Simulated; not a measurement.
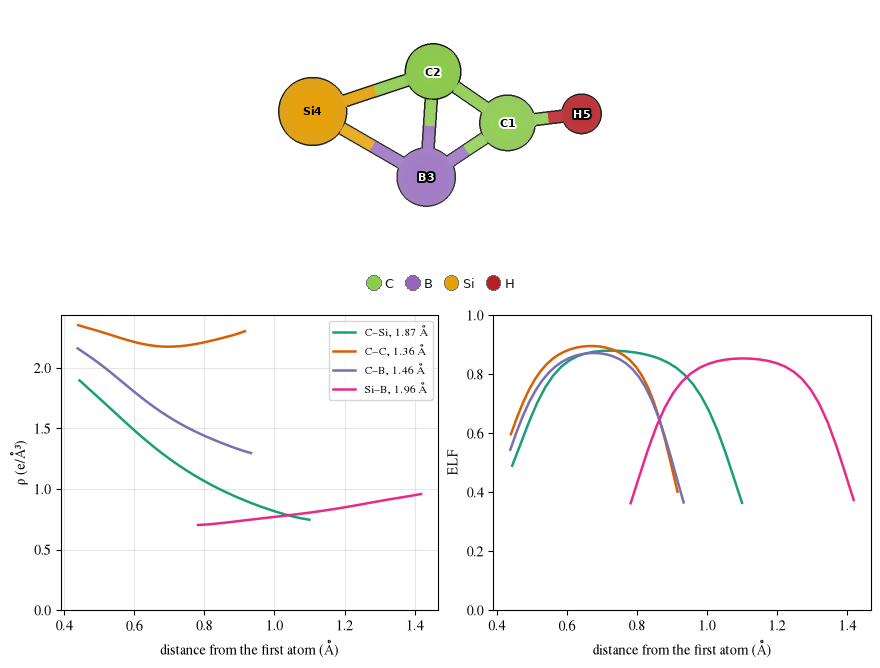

Figure. C₂HBSi (SMILES C1=C2[Si]B12). Total electron density and ELF along straight lines between neighbouring atoms. The curves leave out the atomic cores. The structure is drawn too.

Geometry: PBE0-D3(BJ)/def2-SVP.

Level of theory: isolated molecule in a Gaussian basis; Kohn-Sham density functional theory, functional PBE0.

```xyz
5

C    -0.3660    0.7439   -0.5157
C     0.3286    0.6531    0.6463
B     0.2800   -0.5694   -0.4745
Si    1.3256   -0.8476    1.1551
H    -0.9944    1.4952   -1.0009
```

> What kind of bonding do the profiles show?

C–Si (1.87 Å): ρ is about 0.88 e/Å³ halfway; the ELF peaks at about 0.90 between the atoms, as expected for a covalent bond.
C–C (1.36 Å): the density is about 2.2 e/Å³ at the midpoint; the ELF peaks at about 0.90 between the atoms, as expected for a covalent bond.
C–B (1.46 Å): ρ at the midpoint is about 1.5 e/Å³; the ELF peaks at about 0.85 between the atoms: a covalent bond.
Si–B (1.96 Å): the density is about 0.76 e/Å³ at the midpoint; the ELF peaks at about 0.85 between the atoms; a shared electron pair.

Timing: the run behind this (5 atoms in its input) took 11 s of wall time on one thread of Intel Xeon at 2.5 GHz (Skylake/Cascade Lake). The command was `dft run input.yaml --threads 1 --pin off --max-ram 2610MiB --events-out events.jsonl --progress --plain --runs-dir runs`. The host was shared, so the time is rough. The program was a development build.
